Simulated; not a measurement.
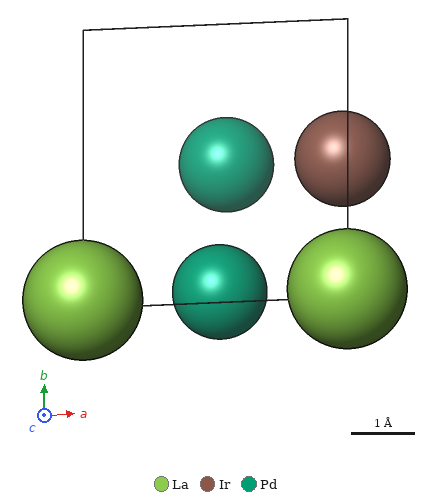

Starting frame of a dynamics run of a defect cell of composition LaIrPd2 (4 atoms in the cell). The picture is a spheres-only view of the simulation cell, seen along the c axis.

Method: DFT, PAW plane waves, PBE.

Input
```yaml
crystal:
  lattice:
    - [4.239222, 0.093969, 0.011357]
    - [0.093969, 4.452765, -0.012761]
    - [0.011357, -0.012761, 4.425716]
  atoms:
    - { symbol: La, position: [0.997512, 0.029581, 0.970378] }
    - { symbol: Ir, position: [0.979431, 0.497985, 0.522937] }
    - { symbol: Pd, position: [0.515574, 0.038077, 0.463328] }
    - { symbol: Pd, position: [0.540555, 0.494436, 0.01119] }
kpoints:
  mp_grid: { grid: [4, 3, 3] }
magnetization:
  spin_polarized: false
scf:
  occupations: { method: gaussian, width: 0.1 }
hamiltonian:
  pseudopotentials: { kind: paw }
  xc: pbe
basis:
  ecutwfc: 420
md:
  timestep: 1.0
  n_steps: 30
  ensemble: npt_langevin
  temperature: 300.0
  initial_velocities: maxwell_boltzmann
  seed: 969511
  pressure: 1.0
```

Run as
```bash
dft run input.yaml --threads 2 --pin off --max-ram 2560MiB --backend cpu --events-out ev --progress --plain --runs-dir out
```

Q: Predict how the run goes.

A: The mean temperature in the second half is 247 K (standard deviation 41 K). The pressure hasn't settled at its target of 1.0 GPa. The potential energy in the second half lies on average 21.3 meV per atom below the first frame. The mean pressure there is 8.2 GPa. The volume ends −12.8 % from the start. In the second half of the run the atoms are, in the root-mean-square, this far from where they began (common drift taken out): La 0.05 Å, Ir 0.04 Å, Pd 0.03 Å. The run lasts only 30 fs, too short to tell vibration from diffusion. The conserved quantity stays between −0.19 and 0.019 meV per atom of its start. A straight-line fit has a slope that amounts to +0.074 meV per atom over 30 fs (0.3 % of the mean kinetic energy), and the ripple about it is 1.1 % of the kinetic energy's fluctuation. With a drift under 2 % and a ripple under 7 %, the integration is accurate.

Along the run (each row but the first and the last is the mean over the interval that it begins):

```json
{"time (fs)": "0.0", "potential energy (meV/atom)": "0.0", "T (K)": "225", "p (GPa)": "-8.3"}
{"time (fs)": "5.0", "potential energy (meV/atom)": "-27.0", "T (K)": "152", "p (GPa)": "-5.2"}
{"time (fs)": "10.0", "potential energy (meV/atom)": "-42.5", "T (K)": "229", "p (GPa)": "0.0"}
{"time (fs)": "15.0", "potential energy (meV/atom)": "-29.1", "T (K)": "246", "p (GPa)": "6.0"}
{"time (fs)": "20.0", "potential energy (meV/atom)": "-12.1", "T (K)": "202", "p (GPa)": "9.7"}
{"time (fs)": "25.0", "potential energy (meV/atom)": "-19.9", "T (K)": "275", "p (GPa)": "9.1"}
{"time (fs)": "30.0", "potential energy (meV/atom)": "-35.4", "T (K)": "339", "p (GPa)": "7.0"}
```

The paths of the atoms, magnified 10 times:

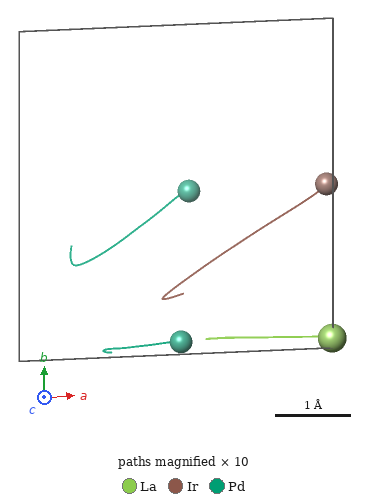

Limits of the set-up: the k-point mesh is coarse for a cell with partly filled bands; the periodic images lie only 4.2 Å apart, so the values are limited by the cell's size.

Time and hardware: the run behind this (4 atoms in its input) took 2.1 min of wall time on 2 threads of Arm Neoverse N1, with a peak memory of 0.41 GiB. The host was shared, so the time is rough. The program was a development build.
